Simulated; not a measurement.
```sh
dft run in.yaml --threads 4 --pin off --events-out ev --progress --plain --max-ram 9574MiB
```

```yaml
crystal:
  periodic: [false, false, false]
  atoms:
    - {symbol: Si, position_ang: [-0.666763, -0.576664, -0.473150]}
    - {symbol: Cl, position_ang: [1.348624, -0.867815, -0.345612]}
    - {symbol: H, position_ang: [-1.281441, -1.796554, -1.030786]}
    - {symbol: H, position_ang: [-1.177350, -0.242999, 0.870310]}
    - {symbol: Cl, position_ang: [-1.071874, 0.982518, -1.725196]}
basis:
  gaussian: {orbitals: def2-TZVPP}
hamiltonian: {xc: lda}
```

What structure does this define?

It has 5 atoms: 2 chlorine, 2 hydrogen and 1 silicon (Cl2H2Si). The point group is C2v. Coordination: 1 Si tetrahedral.

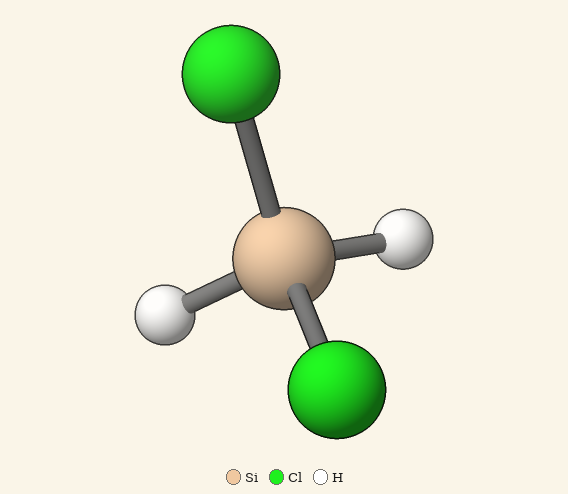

Time and hardware: the calculation behind this (5 atoms in its input) took 0.76 s of wall time on 4 threads of Intel Xeon at 2.7 GHz. The host was shared with other jobs. The program was a development build.
